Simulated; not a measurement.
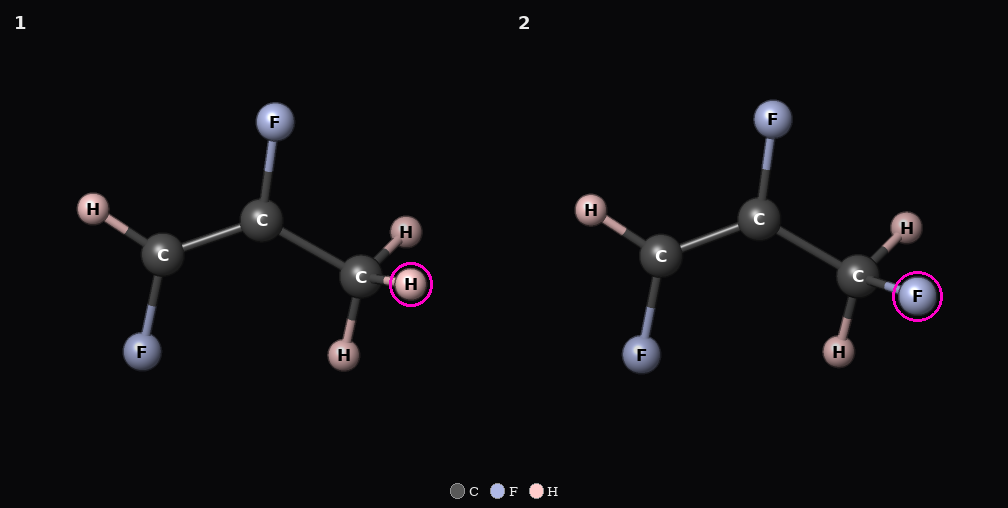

2 molecules with one skeleton, seen from the same side and at one scale; the atom that differs is circled. Charge 0, singlet. Computed geometries: PBE0-D4/def2-TZVP optimisations, one conformation each. Properties computed with an electronic-structure code.

One atom differs, called X below: H in panel 1, F in panel 2. Their formulas are C3H4F2 (`C/C(F)=C\F`), C3H3F3 (`F/C=C(/F)CF`).

> In which is the length of X–C larger (PBE0-D4/def2-TZVP)?

In panel 2 (X = F).

> In which is the HOMO energy (Kohn–Sham orbital) higher (r2SCAN-D4/def2-TZVPP)?

In panel 1 (X = H).

Give the values. With PBE0-D4/def2-TZVP: length of X–C (Å), angle C–C–X (°), dipole moment (D). With r2SCAN-D4/def2-TZVPP: HOMO energy (Kohn–Sham orbital) (eV), HOMO–LUMO gap (eV).

```json
{"quantity": "length of X–C (Å)", "1 (H)": "1.093", "2 (F)": "1.382", "2 − 1": "+0.289"}
{"quantity": "angle C–C–X (°)", "1 (H)": "110.4", "2 (F)": "110.7", "2 − 1": "+0.3"}
{"quantity": "dipole moment (D)", "1 (H)": "0.70", "2 (F)": "1.76", "2 − 1": "+1.06"}
{"quantity": "HOMO energy (Kohn–Sham orbital) (eV)", "1 (H)": "−6.04", "2 (F)": "−6.67", "2 − 1": "−0.63"}
{"quantity": "HOMO–LUMO gap (eV)", "1 (H)": "5.84", "2 (F)": "5.51", "2 − 1": "−0.33"}
```

Wall times with 9 atoms in the input: r2SCAN-D4/def2-TZVPP single point (2 runs), 2 to 3.9 s each on 2 to 4 threads; PBE0-D4/def2-TZVP relaxation (2 runs), 16 to 17 s each on 2 to 4 threads; PBE0-D4/def2-TZVP vibrational analysis, 1.8 min on 2 threads. They ran on Intel Xeon Platinum 8488C (where recorded). This isn't a like-for-like benchmark. Some hosts were shared, and the program was a development build.
